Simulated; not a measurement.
# What relaxation does to 85GeO₂–15Li₂O (mol %) glass

An 85GeO₂–15Li₂O (mol %) glass at 3.54 g/cm³. The cell comes from a melt at 4000 K, run with the pair potential of Pedone and co-workers (2006) and cooled to 300 K at 300 K/ps. After that the atoms were relaxed with PBE in the fixed cell. The plots compare the cell that the potential left with the relaxed one, as smoothed shares.

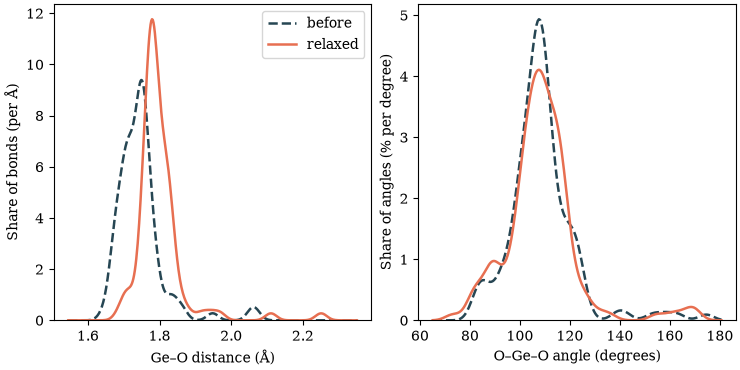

The mean Ge–O bond goes from 1.746 to 1.801 Å. The O–Ge–O angles average 108.8° before and 108.5° after, with standard deviations of 13.5° and 14.8°. The relaxation frees 135 meV per atom; the start was a snapshot at 300 K, so about 39 meV of it is heat, and part of the first spread is thermal motion. One of the 22 Ge atoms ends with another number of O neighbours.

Unless a measurement is named, the values are calculated.

Measured cost of the runs behind these results (PBE, Li4Ge11O24, 78 atoms, k-mesh 1×1×1, cutoff 420 eV), all on 4 threads of Arm Neoverse V1, shared host:

| run | wall time |
| --- | --- |
| SCF | 15 s |
| relaxation of atoms | 4.2 min |
